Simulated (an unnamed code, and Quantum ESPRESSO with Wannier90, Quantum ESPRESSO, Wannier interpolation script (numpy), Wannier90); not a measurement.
# 1 ML Cr on Rh(001), 1 substrate layers in the unnamed code and in Quantum ESPRESSO with Wannier90

The same cell of 1 ML Cr on Rh(001), 1 substrate layers goes through two programs. Which numbers are robust?

Method: PBE, plane waves, spinors with spin–orbit coupling; Wannier interpolation on the unnamed code's states, and Quantum ESPRESSO with Wannier90.

**1. Set-up**

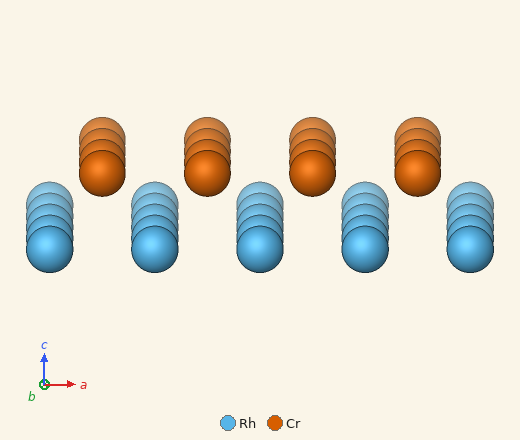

The cell as given, nearly edge on (rhodium blue, chromium orange). 4×4×1 cells are drawn. Some periodic images of atoms are drawn too.

The cell holds 2 atoms: 1 Rh and 1 Cr. Cell: a = 2.684 Å, b = 2.684 Å, c = 15.809 Å, α = 90.0°, β = 90.0°, γ = 90.0°. pseudomorphic film on a typed substrate lattice, hard-sphere layer spacings, unrelaxed, 14 A of vacuum. Vacuum lies along c.

 

**2. The state with spin–orbit coupling, the unnamed code**

Without spin–orbit coupling the anomalous Hall conductivity of a collinear magnet vanishes, so the run uses two-component states. It also sets the energy scale for the windows of the Wannier step. With the coupling on, the direction of the moments lowers the symmetry and decides which components may be finite. A path through the zone is solved too, as a test for the model.

Starting order: parallel moments, majority spin along (0.00, 0.00, 1.00).

File input.yaml:

```yaml
crystal:
  lattice:
    - [2.683965, 0.0, 0.0]
    - [0.0, 2.683965, 0.0]
    - [0.0, 0.0, 15.809132]
  atoms:
    - { symbol: Rh, position: [0.0, 0.0, 0.442782] }
    - { symbol: Cr, position: [0.5, 0.5, 0.557218], spin: 2.5, spin_axis: [0.0, 0.0, 1.0] }
kpoints:
  mp_grid: { grid: [8, 8, 1] }
  band_path:
    path: [[0.0, 0.0, 0.0], [0.0, 0.5, 0.0], [0.5, 0.5, 0.0], [0.0, 0.0, 0.0]]
    npoints: 15
scf:
  occupations: { method: fermi_dirac, width: 0.05 }
  n_extra_bands: 23
  max_iter: 120
hamiltonian:
  xc: pbe
  pseudopotentials: { kind: nc_fr }
magnetization:
  noncollinear: true
  spin_orbit: true
basis:
  ecutwfc: 1020.0
output:
  write_bands: true
  eigenvalues: true
checkpoint:
  write: ck
```

On the command line:

```sh
$ dft run input.yaml --threads 2 --pin off --max-ram 6144MiB --backend cpu --events-out ev --progress --plain --runs-dir out
```

Numbers of over 12 decimals in the logs are rounded to 6 here.

The program printed:

```text
Warning: basis.ecutwfc = 1020 eV is below the records' recommended 1278.935154 eV, and the density's cutoff is lower with it unless basis.ecutrho_ratio is high enough to keep the records' density cutoff: compare with a run at a higher cutoff
scf.n_extra_bands = 23 over 31 filled bands (N_el = 31.0): the run solves 54 bands
Engine: dft, aarch64-unknown-linux-gnu
Pseudopotentials: kind: nc_fr
[...]
k-point 0: bands = [... 27 lower, 0.5362, 0.6278, 0.8919, 1.2721, 1.6114, 1.6919, 1.8373, 1.9780, ... 19 higher]
  k-point 1: bands = [... 27 lower, 0.5168, 0.6551, 0.9760, 1.1608, 1.3141, 1.3962, 1.8816, 1.9375, ... 19 higher]
  k-point 2: bands = [... 27 lower, 0.4377, 0.5569, 0.6299, 0.8272, 1.6488, 1.6919, 1.7402, 2.0923, ... 19 higher]
  k-point 14: bands = [... 27 lower, 1.3568, 2.2012, 2.4664, 3.0239, 3.0396, 3.0681, 3.1290, 4.6779, ... 19 higher]
[key lines of the parts left out:]
SCF converged after 22 iterations
Magnetization: |M| = 3.8636 μB,  M = (+0.0000, -0.0000, +3.8636) μB
Free energy (F): -5610.715005 eV
Fermi energy:    1.470705 eV
```

The job ended after 2.5 min (2 threads of Arm Neoverse V2, shared host; peak memory 1.3 GiB; 5 min of CPU time).

This step gave:

* Fermi energy: 1.471 eV
* magnetization: 3.864 μB

The run ends ferromagnetic, in the typed pattern.

The cutoff lies under the one recommended for these potentials, to save time; total energies need not be converged at it.

**3. Overlaps and projections**

The dense sums are done on a tight-binding model made from this coarse mesh. The frozen window covers the Fermi energy, where the model has to be best; the outer window reaches high to give the trial orbitals states to project on.

Trial orbitals: Rh 5s, Rh 5p, Rh 4d, Cr 4s, Cr 4p and Cr 3d (36 spinor functions). The windows are counted from the Fermi energy of the run before: outer to 38.0 eV above it, frozen to 3.0 eV.

input.yaml, the sections that differ from step 2:

```yaml
kpoints:
  mp_grid: { grid: [8, 8, 1] }
checkpoint:
  read: ck
  post_process_only: true
output:
  wannier:
    kmesh: [5, 5, 1]
    projections:
      - { species: Rh, l: s, shell: 5 }
      - { species: Rh, l: p, shell: 5 }
      - { species: Rh, l: d, shell: 4 }
      - { species: Cr, l: s, shell: 4 }
      - { species: Cr, l: p, shell: 4 }
      - { species: Cr, l: d, shell: 3 }
    seedname: w
    disentanglement: { window: [-5.12, 39.47], frozen_window: [-5.12, 4.47] }
# crystal, scf, hamiltonian, magnetization, basis: as in step 2
```

The program printed:

```text
[...]
Rh: the file doesn't list 5p, so it is added from the neutral free atom
Cr: the file doesn't list 4p, so it is added from the neutral free atom
[...]
Crystal: 2 atoms, lattice volume = 113.884 Å³
Basis set: ecut = 1020 eV, 8347 PW (Γ)
Bands: 54, of which v1, the nominal top of the filled ones, is band 31 counted from 1 (30 counted from 0)
Symmetry: 4 space group operations + 4 with time reversal
[...]
--- Band table (eV; the first three rows and the last of 15) ---
  k-point 0: bands = [... 27 lower, 0.5362, 0.6278, 0.8919, 1.2721, 1.6114, 1.6919, 1.8373, 1.9780, ... 19 higher]
  k-point 1: bands = [... 27 lower, 0.5168, 0.6551, 0.9760, 1.1608, 1.3141, 1.3962, 1.8816, 1.9375, ... 19 higher]
  k-point 2: bands = [... 27 lower, 0.4377, 0.5569, 0.6299, 0.8272, 1.6488, 1.6919, 1.7402, 2.0923, ... 19 higher]
  k-point 14: bands = [... 27 lower, 1.3568, 2.2012, 2.4664, 3.0239, 3.0396, 3.0681, 3.1290, 4.6779, ... 19 higher]
[key lines of the parts left out:]
Magnetization: |M| = 3.8636 μB,  M = (+0.0000, +0.0000, +3.8636) μB
Free energy (F): -5610.715005 eV
Fermi energy:    1.470705 eV
```

Elapsed: 8.4 min, on 2 threads; peak memory 2.3 GiB.

The run warns that some states missed the solver's threshold; the test on the path below shows whether that reached the model.

The run wrote the overlaps, projections and energies for the next step.

**4. Interpolation on dense meshes**

Now the model is summed over the zone. Several meshes show the convergence; the finer ones use the symmetry of the state to skip equivalent points.

A script picks the subspace from the projections, lowers the spread by a short descent, and takes spin and orbital operators from the orthonormalised projections. Pairs of states closer than 0.02 eV are damped in the spin and orbital sums (the key broadening serves the optics alone). Meshes are rounded to multiples of the Wannier mesh, and the results are averaged over the point group, which imposes its zeros and equalities. The tops of the windows are set anew from the energies on the Wannier mesh. The cell holds 15.8 Å along the normal, vacuum included. Logs give S/cm of that cell; tables and results give the sheet's conductance, and components with a current or field along the normal have no meaning. The axis is that of the majority spin, which the programs print as a positive magnetization.

File berry.in:

```
seed = w
model = projections
fermi_energy = 1.47071
temperature = 300
threads = 2
electrons = 15
moments = -0.000 0.000 -0.023  0.000 -0.000 3.143
meshes = 60 60 1  130 130 1  195 195 1
reduce_mesh = true
outer_window = -5.12 39.21
frozen_window = -5.12 4.47
subspace_iterations = 15
spread_steps = 150
start = atomic
broadening = 0.1
plane = -0.5 -0.5 -0.0  1 0 0  0 1 0
plane_points = 61
node_window = 0.2
node_mesh = 14
tight_binding_limit = true
bands_file = bands.tsv
path = 0 0 0  0 0.5 0  0.5 0.5 0  0 0 0
check_window = 1.5
```

On the command line:

```sh
$ python berry.py berry.in
```

The program printed:

```text
Wannier interpolation of Berry-phase quantities

 bands 162, functions 36, k-points 25 (5 5 1), neighbours 6
 states in the outer window: 130 to 145; frozen: 19 to 23
 subspace: Omega_I = 29.8266 A^2 after 15 iterations; least singular value of the projections 5.53e-02; spread descent 53 steps; share on the trial orbitals 0.9549
 total spread 41.0350 A^2
   n      centre (A)                     spread (A^2)
   1    0.0000    0.0000    7.6254     1.4613
   2    0.0000    0.0000    7.6430     1.4487
   3    0.0000    0.0000    5.7335     1.2149
   4    0.0000    0.0000    5.7439     1.2622
   5    0.0000    0.0000    6.5707     1.6610
   6    0.0000    0.0000    6.5749     1.6457
[...]
sums are averaged over 8 operations of the point group (4 with time reversal)
 Fermi level of the model for 15 electrons at 300 K: 1.4717 eV (+1 meV from the typed one)

 bands on the path within 1.5 eV of the Fermi level: miss against the run's own, r.m.s. 12.5 meV, largest 64 meV (868 levels)
 model ready after 8 s

 anomalous Hall conductivity at the Fermi level (S/cm)
   mesh            T = 0: yz          zx          xy    |  T: yz          zx          xy       seconds   points summed
   60   60    1          0.0         0.0       -68.5  |         0.0         0.0      -136.6       4.9      3600
  130  130    1          0.0         0.0      -111.1  |         0.0         0.0      -134.6       3.6      2625
  195  195    1          0.0         0.0       -98.5  |         0.0         0.0      -134.3       7.2      5250
 mesh 60 60 1: spin Hall z:xy x:yz y:zx      27.0       6.8      31.2; orbital     962.2     -34.3     295.8; Nernst   0.000   0.000  -1.006
 mesh 130 130 1: spin Hall z:xy x:yz y:zx      27.0       7.0      34.8; orbital     967.7     -34.4     289.0; Nernst   0.000   0.000  -1.082
 mesh 195 195 1: spin Hall z:xy x:yz y:zx      27.2       7.0      33.3; orbital     966.7     -34.2     290.0; Nernst   0.000   0.000  -0.995
 without the off-diagonal position elements, mesh 130 130 1, at T:         0.0         0.0      -137.0
 largest part removed by the averaging on the shifted mesh 60 60 1 (noise of model and mesh): ahc 1, shc 11, ohc 16

 at the Fermi level, T = 300 K: states below 15.000, density of states 2.354 /eV a cell
 anomalous Nernst conductivity yz zx xy (A/(m K)):     0.000     0.000    -0.995
 plasma energies xx yy zz (eV):    3.556    3.556    0.000
 spin moment of the model (muB):    0.000    0.000    3.869
 orbital moment about the atoms (muB):   0.0000   0.0000  -0.0364
 spin Hall conductivity ((hbar/e) S/cm); rows current, columns field
   x         0.0        0.0        0.0
             0.0        0.0        7.0
             0.0      -33.3        0.0
   y         0.0        0.0       -7.0
             0.0        0.0        0.0
            33.3        0.0        0.0
   z         0.0       27.2        0.0
           -27.2        0.0        0.0
             0.0        0.0        0.0
 orbital (atom-centred) Hall conductivity ((hbar/e) S/cm); rows current, columns field
   x         0.0        0.0        0.0
             0.0        0.0      -34.2
             0.0     -290.0        0.0
   y         0.0        0.0       34.2
             0.0        0.0        0.0
           290.0        0.0        0.0
   z         0.0      966.7        0.0
          -966.7        0.0        0.0
             0.0        0.0        0.0
 Berry curvature dipole D_ab:   0.0000  -0.0216   0.0000   0.0216   0.0000   0.0000   0.0000   0.0000   0.0000

[...]
curvature map on 61 x 61 points: largest |Omega| x y z (A^2)       11.7       11.7      119.0

 touching points of neighbouring bands within 0.2 eV: 0 found (1 s; the search isn't exhaustive)
    k (fractional)              lower band  E-EF (eV)  Chern number

 done after 30 s
```

It took 30 s on 2 threads; peak memory 0.35 GiB; 50 s of CPU time.

The model follows the run's bands within 1.5 eV of the Fermi energy to 12 meV r.m.s. and 64 meV at worst, inside the 50 and 400 meV that were set as limits.

On the meshes from coarse to fine the Hall conductance at 300 K reads -0.557, -0.549 and -0.548 e²/h. The last step changes it by under 1 %, so at the Fermi energy the sum has settled for this model.

On the meshes from coarse to fine the spin Hall component z:xy at 300 K reads 0.110, 0.110 and 0.111 (hbar/e) e²/h. The value is small, and the last step changes it by about 8.2e-4.

T = 300 K, mesh [195, 195, 1]. The anomalous Hall conductivity, xy by shift of the Fermi energy, zero at the neutral filling:

| shift of the Fermi energy (eV) | anomalous Hall conductivity, xy (e²/h) |
| --- | --- |
| -1.4 | 2.34 |
| -1.2 | 3.16 |
| -1.0 | 3.85 |
| -0.8 | 1.22 |
| -0.6 | 0.202 |
| -0.4 | 0.446 |
| -0.2 | -0.778 |
| 0.0 | -0.548 |
| 0.2 | 0.441 |
| 0.4 | -1.91 |
| 0.6 | -0.537 |
| 0.8 | -0.88 |
| 1.0 | -1.06 |
| 1.2 | -0.0800 |
| 1.4 | -0.0930 |

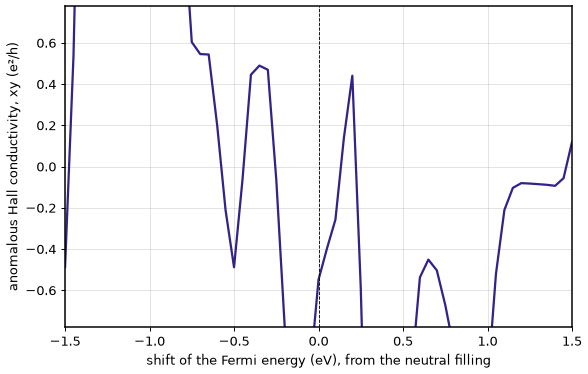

Anomalous Hall conductivity, xy, plotted against shift of the Fermi energy.

T = 300 K, mesh [195, 195, 1]. Table of spin Hall conductivity, z:xy by shift of the Fermi energy, zero at the neutral filling:

| shift of the Fermi energy (eV) | spin Hall conductivity, z:xy ((hbar/e) e²/h) |
| --- | --- |
| -1.4 | 0.792 |
| -1.2 | 1.83 |
| -1.0 | -0.138 |
| -0.8 | -0.824 |
| -0.6 | -0.0560 |
| -0.4 | 0.257 |
| -0.2 | 0.193 |
| 0.0 | 0.111 |
| 0.2 | 0.265 |
| 0.4 | 0.934 |
| 0.6 | 0.232 |
| 0.8 | 0.333 |
| 1.0 | -0.22 |
| 1.2 | 0.0940 |
| 1.4 | 0.0730 |

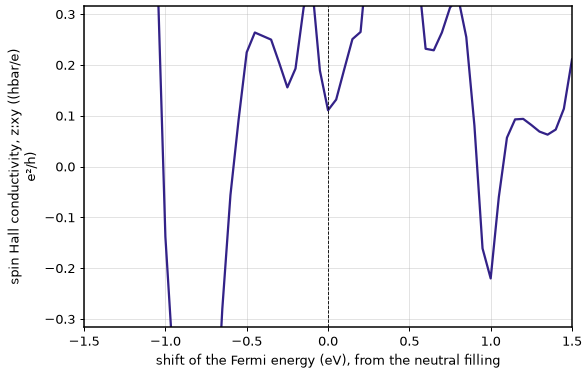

Spin Hall conductivity, z:xy against shift of the Fermi energy.

**5. The state with spin–orbit coupling, Quantum ESPRESSO**

The second program starts from the same cell and the same pattern of moments (typed as fractions of the valence charge, somewhat larger).

Starting order: parallel moments, majority spin along (0.00, 0.00, 1.00).

File scf.in:

```
&control
  calculation = 'scf', prefix = 'w', outdir = './tmp', pseudo_dir = './pseudo'
/
&system
  ibrav = 0, nat = 2, ntyp = 2
  ecutwfc = 80
  occupations = 'smearing', smearing = 'fd', degauss = 0.003675
  nbnd = 55
  noncolin = .true., lspinorb = .true.
  starting_magnetization(2) = 0.268, angle1(2) = 0.0000, angle2(2) = 0.0000
/
&electrons
  conv_thr = 1e-09, mixing_beta = 0.4, mixing_mode = 'plain', electron_maxstep = 100
/
CELL_PARAMETERS angstrom
 2.68396500 0.00000000 0.00000000
 0.00000000 2.68396500 0.00000000
 0.00000000 0.00000000 15.80913200
ATOMIC_SPECIES
 Rh 1.0 Rh.upf
 Cr 1.0 Cr.upf
ATOMIC_POSITIONS crystal
 Rh 0.00000000 0.00000000 0.44278200
 Cr 0.50000000 0.50000000 0.55721800
K_POINTS automatic
 8 8 1 0 0 0
```

On the command line:

```sh
$ OMP_NUM_THREADS=1 mpirun -n 2 pw.x -nk 2 -in scf.in > scf.out
```

The program printed:

```text
[excerpt: banner, timings and solver notes left out]
Program PWSCF v.7.5 starts
     bravais-lattice index     =            0
     lattice parameter (alat)  =       5.0720  a.u.
     unit-cell volume          =     768.5256 (a.u.)^3
     number of atoms/cell      =            2
     number of atomic types    =            2
     number of electrons       =        31.00
     number of Kohn-Sham states=           55
[...]
Called by *egterg:
     Called by h_psi:
     General routines
     Parallel routines
=------------------------------------------------------------------------------=
   JOB DONE.
=------------------------------------------------------------------------------=
=------------------------------------------------------------------------------=
   JOB DONE.
=------------------------------------------------------------------------------=
[key lines of the parts left out:]
total magnetization       =     0.00    -0.00     3.86 Bohr mag/cell
!    total energy              =    -412.38351979 Ry
the Fermi energy is     1.4710 ev
convergence has been achieved in  24 iterations
```

Hardware: 2 MPI ranks.

Read from the output:

```yaml
fermi_energy: 1.471 eV
magnetization: 0, 0, 3.86 μB
absolute_magnetization: 4.25 μB
```

The run ends ferromagnetic, in the typed pattern.

**6. States on the Wannier mesh**

This interface needs every point of a uniform mesh, without symmetry, and many empty states for the outer window.

File nscf.in:

```
&control
  calculation = 'nscf', prefix = 'w', outdir = './tmp', pseudo_dir = './pseudo', verbosity = 'low'
/
&system
  ibrav = 0, nat = 2, ntyp = 2
  ecutwfc = 80
  occupations = 'smearing', smearing = 'fd', degauss = 0.003675
  nbnd = 176
  noncolin = .true., lspinorb = .true.
  starting_magnetization(2) = 0.268, angle1(2) = 0.0000, angle2(2) = 0.0000
  nosym = .true., noinv = .true.
/
&electrons
  conv_thr = 1e-09, mixing_beta = 0.4, mixing_mode = 'plain', electron_maxstep = 100, diago_full_acc = .true.
/
CELL_PARAMETERS angstrom
 2.68396500 0.00000000 0.00000000
 0.00000000 2.68396500 0.00000000
 0.00000000 0.00000000 15.80913200
ATOMIC_SPECIES
 Rh 1.0 Rh.upf
 Cr 1.0 Cr.upf
ATOMIC_POSITIONS crystal
 Rh 0.00000000 0.00000000 0.44278200
 Cr 0.50000000 0.50000000 0.55721800
K_POINTS crystal
25
 0.0000000000 0.0000000000 0.0000000000 0.04000000
 0.0000000000 0.2000000000 0.0000000000 0.04000000
 0.0000000000 0.4000000000 0.0000000000 0.04000000
 ... (the rest of the uniform mesh)
```

On the command line:

```sh
$ OMP_NUM_THREADS=1 mpirun -n 2 pw.x -nk 2 -in nscf.in > nscf.out
```

The program printed:

```text
[excerpt: banner, timings and solver notes left out]
[banner, memory and clock lines left out]
     bravais-lattice index     =            0
     lattice parameter (alat)  =       5.0720  a.u.
     unit-cell volume          =     768.5256 (a.u.)^3
     number of atoms/cell      =            2
     number of atomic types    =            2
     number of electrons       =        31.00
     number of Kohn-Sham states=          176
     kinetic-energy cutoff     =      80.0000  Ry
     charge density cutoff     =     320.0000  Ry
[...]
35.8870  36.1053  36.2051  36.3606  36.4627  36.5919  36.6825  36.8595
    36.9608  37.0095  37.2188  37.2727  37.3124  37.5915  37.8102  38.0293
    38.0553  38.2349  38.4078  38.4433  38.4697  38.5104  38.7905  38.8211
    39.0844  39.1818  40.0322  40.1080  40.4085  40.4282  40.4367  40.6091
    41.0499  41.0621  41.1353  41.5863  41.7621  41.9460  42.0524  42.0842
     the Fermi energy is     1.5910 ev
     (compare with:     1.4710 eV, computed in scf)
     XML data file, pseudopotentials, collected wavefunctions
```

**7. The interface to Wannier90**

Overlaps between neighbouring points give spreads and the position operator; the spin matrices serve the spin current.

File pw2wan.in:

```
&inputpp
  outdir = './tmp', prefix = 'w', seedname = 'w'
  write_mmn = .true., write_amn = .true., write_spn = .true., spn_formatted = .true.
/
```

On the command line:

```sh
$ OMP_NUM_THREADS=1 mpirun -n 2 pw2wannier90.x -in pw2wan.in > pw2wannier90.out
```

The program printed:

```text
[excerpt: banner, timings and solver notes left out]
[banner, memory and clock lines left out]
     Reading nscf_save data
     ./tmp/w.save/
     IMPORTANT: XC functional enforced from input :
     Exchange-correlation= PBE
                           (   1   4   3   4   0   0   0)
     Any further DFT definition will be discarded
     Please, verify this is what you really want
     Reading collected, re-writing distributed wavefunctions
      Spin CASE ( non-collinear )
  Wannier mode is: standalone
  -----------------
  *** Reading nnkp
  -----------------
[...]
0.000000    0.000000    2.608070  1  1  1    1.000000
[... cut ...]
  *** Compute  A projections
  Number of local k points =       25
  AMN calculated
  ---------------
  *** Compute  M
  ---------------
  Number of local k points =       25
  MMN calculated
  ------------------
  *** Compute  Spin
  ------------------
  Number of local k points =       25
  SPIN calculated
  *** Orbital terms are not computed
  *** SHC terms are not computed
  ----------------
  *** Write bands
  ----------------
  *** Plot info is not printed
  *** Parity info is not printed
  ------------
  *** Stop pp
  ------------
     Internal routines:
     Internal routines:
```

(Part 1 of 2 ends here.)

[Logs and program files are shortened in this print: banners, set-up blocks, solver, clock and traceback lines can be left out without a mark of their own.]

[Logs are printed without paths, hosts, clocks, repeated set-up lines and the standing remarks that a program may print on its own settings, such as how far it seeks lower states.]

[Hosts, paths, dates, database ids (printed as entryN), source tags and the programs' standing remarks are cut or masked in the printed files.]

[Where a cell is said to come from a database of computed structures, the database is the Materials Project.]

[Lattice constants of own cells that a recipe calls measured were typed without a cited source.]
